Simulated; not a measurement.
## Hg3O2: single-point calculation

The run: single-point calculation of Hg3O2 (5 atoms in the cell). Method and program: DFT PBE, scalar-relativistic, plane waves, PAW, no spin polarisation.

The structure was built on a prototype by a generator; it need not be a known phase. It belongs to a series of runs on one base structure; here: anti-A-type sesquioxide type (P-3m1, No. 164). Figures and captions count atoms from 1; the log counts them from 0 in places.

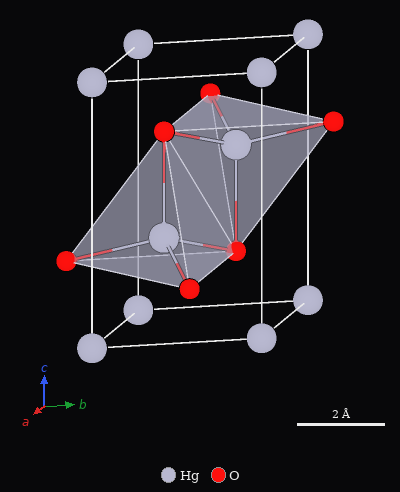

*The input geometry (polyhedral view of the cell of the calculation, seen slightly off an axis; polyhedra are completed across the faces of the cell).*

### Results in brief

- outcome: converged
- space group (tolerance 0.01 Å): P-3m1 (164)
- electrons treated: 72
- free energy: −42569.7269 eV
- Fermi energy: 12.462 eV
- gap on the k-point mesh: none (metallic)
- pressure: 1.09 GPa
- largest force (length of the vector): 0.731 eV/Å
- hardware: 1 thread of Intel Xeon (Granite Rapids), 192 GiB of memory available, shared host
- wall time: 2.2 s
- peak memory: 0.4 GiB

### Remarks

Spin–orbit coupling is left out, which matters for Hg.

### Input file
```yaml
crystal:
  lattice:
    - [4.031751733, 0.0, 0.0]
    - [-2.0158758665, 3.4915994225, 0.0]
    - [0.0, 0.0, 6.2727507927]
  atoms:
    - { symbol: Hg, position: [0.0, 0.0, 0.0] }
    - { symbol: Hg, position: [0.3333333333, 0.6666666667, 0.645] }
    - { symbol: Hg, position: [0.6666666667, 0.3333333333, 0.355] }
    - { symbol: O, position: [0.3333333333, 0.6666666667, 0.245] }
    - { symbol: O, position: [0.6666666667, 0.3333333333, 0.755] }
basis:
  ecutwfc: 420
kpoints:
  mp_grid: { grid: [6, 6, 4] }
hamiltonian:
  xc: pbe
scf:
  occupations: { method: gaussian, width: 0.1 }
  lower_state_search: "off"
output:
  forces: true
  stress: true
  eigenvalues: true
```

Command:
```bash
dft run input.yaml --threads 1 --pin off --max-ram 2560MiB --backend cpu --events-out ev --progress --plain --runs-dir out
```

### The program's output
```
Engine: dft, x86_64-unknown-linux-gnu
Pseudopotentials: kind: paw
Pseudopotential: Hg, paw, valence charge 20, recommended cutoff 420 eV (normal), Hg.paw
Pseudopotential: O, paw, valence charge 6, recommended cutoff 420 eV (normal), O.paw
Functional definition: PBE
  parameter kappa = 0.804
  parameter beta = 0.06672455060314922
  exchange = pbe_x(kappa = kappa, mu = beta*pi^2/3)
  correlation = pbe_c(beta = beta)
Crystal: 5 atoms, lattice volume = 88.303 Å³
Basis set: ecut = 420 eV, 1737 PW (Γ), exchange–correlation on 54×54×90 points (8 copies of the dense FFT grid, shifted against one another)
Bands: 44, of which v1, the nominal top of the filled ones, is band 36 counted from 1 (35 counted from 0)
Symmetry: 12 space group operations
Space group: P-3m1 (ITA 164), of the structure as read, at distance tolerance 4.5e-5 Å
k-points: 24 of 144
Non-local potential: Hg, projectors of the file, l = 0: 3, l = 1: 2, l = 2: 2, l = 3: 1
Non-local potential: O, projectors of the file, l = 0: 2, l = 1: 2, l = 2: 1
PAW form: soft (Blöchl's): semilocal exchange-correlation on the pseudo side does not see the compensation charge
PAW one-centre angular grid: Hg, 590 points (default); XC on 64 Gauss nodes
PAW one-centre angular grid: O, 110 points (default); XC on 64 Gauss nodes
Initial density: superposition of atomic densities (neutral atoms: chi_scale 0, normalization atom), corrected by the library's trained network
Initial wavefunctions: pseudopotential atomic-orbital guess
Functional: x = pbe(κ = 0.804, μ = 0.2195149727645171), c = pbe(β = 0.06672455060314922)
SCF iter   1: F=—  HF=-42569.735399 eV  |F-HF|=—  |Δ(HF+E_count)|=         —  Δρ=5.57e-3  dr2=5.30e-2  ethr=1.77e-3  ⟨swp⟩=6.0  Hψ=3712  notcnv=0  defer=14
preconditioner: auto → LDOS  [metal: Δε(μ)=0.066 eV  Ē_g=11.447 eV  σ=0.100 eV  W_gap=0.34  n_scr=22 (ndim 8)  ℏωp=27.4 eV  f_vac=0.031  D(μ)=2.03/eV (n_scr^D=10)  β→1.0]
SCF iter   2: F=—  HF=-42569.728029 eV  |F-HF|=—  |Δ(HF+E_count)|=   7.37e-3  Δρ=1.91e-3  dr2=3.97e-3  ethr=7.36e-5  ⟨swp⟩=2.5  Hψ=1628  notcnv=0  defer=23
SCF iter   3: F=—  HF=-42569.727840 eV  |F-HF|=—  |Δ(HF+E_count)|=   1.88e-4  Δρ=1.58e-3  dr2=3.52e-3  ethr=5.51e-6  ⟨swp⟩=2.0  Hψ=1798  notcnv=0  defer=23
SCF iter   4: F=—  HF=-42569.726830 eV  |F-HF|=—  |Δ(HF+E_count)|=   1.01e-3  Δρ=1.67e-4  dr2=2.90e-5  ethr=4.89e-6  ⟨swp⟩=2.0  Hψ=1533  notcnv=0  defer=23
SCF iter   5: F=—  HF=-42569.726857 eV  |F-HF|=—  |Δ(HF+E_count)|=   2.63e-5  Δρ=4.75e-5  dr2=1.28e-6  ethr=4.03e-8  ⟨swp⟩=2.0  Hψ=1799  notcnv=0  defer=23
SCF iter   6: F=—  HF=-42569.726857 eV  |F-HF|=—  |Δ(HF+E_count)|=   1.78e-8  Δρ=1.35e-5  dr2=1.62e-7  ethr=1.39e-10  ⟨swp⟩=9.1  Hψ=4813  notcnv=0
SCF iter   7: F=-42569.726857 eV  HF=-42569.726857 eV  |F-HF|=1.71e-9  |Δ(HF+E_count)|=   1.89e-8  Δρ=2.87e-6  dr2=3.37e-9  ethr=1.39e-10  ⟨swp⟩=4.0  Hψ=3263  notcnv=0
SCF 1 converged in 7 iterations: F = -42569.726857 eV  dr2 = 3.37e-9
  greatest PAW one-centre occupation: 1.000 electrons in one spin orbital (limit 2), on the Hg atom at site 2 (counted from 0), in its partial waves of l = 0
```

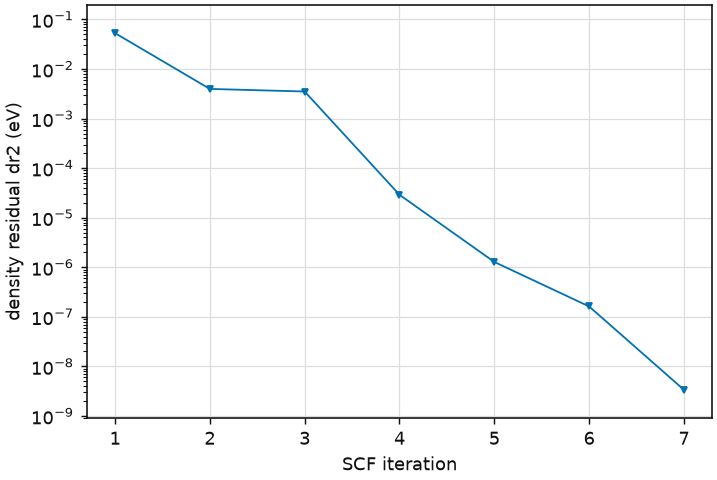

*Convergence of the self-consistent field: density residual dr2 against the SCF iteration.*

The residual falls at every step.

```
SCF converged after 7 iterations
Free energy (F): -42569.726857 eV
Harris-Foulkes:  -42569.726857 eV  (|F-HF|=1.71e-9)
Internal energy: -42569.714686 eV  (E = F + TS)
E sigma→0 (E₀):  -42569.720771 eV
Entropy (-TS):   -0.012171 eV (-2.434 meV/atom)
Fermi energy:    12.462044 eV
--- Per-component energies (eV) ---
  E_band       = -1218.344147
  E_kinetic    = 2151.462746
  E_local      = -8441.184767  (includes V_loc(G=0)·N_el)
  E_nonlocal   = 318.785265
  E_hartree    = 3557.487368
  E_xc         = -804.728386
  E_vxc        = -969.716919  (∫ρ·V_xc dr)
  E_paw        = -30147.974337  (= ΣΔE_a)
  E_vpaw       = -1392.670317  (= ΣTr[D̂ρ^β])
  E_aug_tail   = 0.007171  (compensation charges beyond the density's cutoff)
  E_ewald      = -9203.569746
  E_smearing   = -0.012171  (= −TS)
  E_closure    = -0.000000  (closes the sum)
  Σ components = -42569.726857   (vs F -42569.726857, Δ=0.00e0)
--- Forces (eV/Å), atoms counted from 1 ---
  atom   1  Hg     0.00000000     0.00000000     0.00000000
  atom   2  Hg    -0.00000000     0.00000000     0.73064407
  atom   3  Hg    -0.00000000    -0.00000000    -0.73064407
  atom   4  O      0.00000000     0.00000000     0.06281194
  atom   5  O      0.00000000    -0.00000000    -0.06281194
  max |Σ_I F_I| component: 1.11e-16 eV/Å
--- Stress (GPa, compression-positive) ---
       -0.150979      -0.000000       0.000000
        0.000000      -0.150979       0.000000
        0.000000       0.000000       3.583696
  P = ⅓ Tr σ = 1.0939 GPa (10.939 kbar)
--- Band table (eV; the first three rows and the last of 24) ---
  k-point 0: bands = ["-101.8891", "-101.8865", "-101.5850", "-50.3954", "-50.3766", "-50.3766", "-50.3665", "-50.3539", "-50.3539", "-50.0822", "-50.0458", "-50.0458", "-5.1705", "-4.9361", "5.0192", "5.0192", "5.1683", "5.1683", "5.5461", "5.6874", "5.7210", "5.7210", "6.6207", "6.6790", "6.6790", "6.7830", "6.7830", "6.8281", "6.8281", "7.1344", "7.7250", "10.8057", "10.8057", "10.8461", "10.8643", "10.8643", "11.4784", "14.1487", "19.6138", "19.6138", "20.4031", "20.4031", "21.0507", "21.5276"]
  k-point 1: bands = ["-101.8891", "-101.8865", "-101.5850", "-50.3955", "-50.3767", "-50.3767", "-50.3663", "-50.3539", "-50.3539", "-50.0822", "-50.0458", "-50.0458", "-5.1351", "-4.9683", "5.0437", "5.0437", "5.1229", "5.1229", "5.1419", "5.8858", "5.8858", "6.0787", "6.2946", "6.2946", "6.6047", "6.6984", "6.6984", "6.9309", "7.1659", "7.1659", "7.9450", "10.6934", "10.6934", "10.9771", "10.9966", "10.9966", "11.4962", "14.5928", "18.6651", "19.0072", "19.0072", "21.0153", "21.0153", "21.7097"]
  k-point 2: bands = ["-101.8891", "-101.8865", "-101.5850", "-50.3956", "-50.3767", "-50.3767", "-50.3662", "-50.3539", "-50.3539", "-50.0822", "-50.0458", "-50.0458", "-5.0619", "-5.0383", "4.9401", "5.0011", "5.0011", "5.1848", "5.1848", "6.0183", "6.0183", "6.1147", "6.1147", "6.4893", "6.4986", "6.5792", "6.5792", "6.6079", "7.3265", "7.3265", "8.1696", "10.6411", "10.6411", "11.0703", "11.0703", "11.1133", "11.4669", "15.8216", "16.4961", "18.6526", "18.6526", "21.3533", "21.3533", "21.7156"]
  k-point 23: bands = ["-101.8878", "-101.8878", "-101.5850", "-50.3915", "-50.3915", "-50.3809", "-50.3553", "-50.3553", "-50.3511", "-50.0821", "-50.0464", "-50.0464", "-4.9065", "-4.9065", "5.2881", "5.2881", "5.3466", "5.5917", "5.7557", "5.8372", "5.8372", "5.9616", "5.9616", "6.2111", "6.5593", "6.5593", "6.7347", "6.7347", "6.8476", "8.4035", "8.4035", "8.4240", "9.2076", "10.5488", "10.5488", "12.9365", "13.8798", "13.8798", "15.8686", "15.8686", "16.1146", "20.7982", "21.9954", "22.2635"]
```

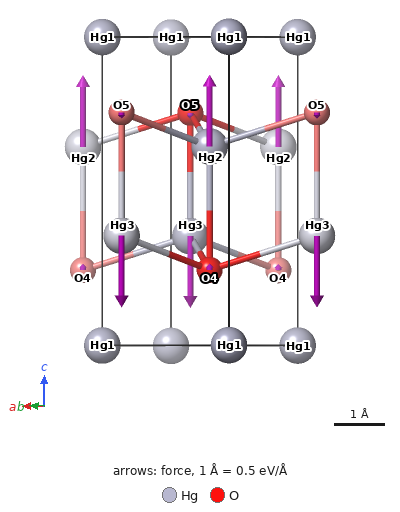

*Forces on the atoms as pink arrows (ball-and-stick view of the cell of the calculation, seen at an oblique angle; neighbours outside the cell are drawn fainter; atoms are numbered from 1 in the order of the input).*

The largest act on Hg2, Hg3 (0.73 eV/Å). The geometry is not a stationary point of this energy.
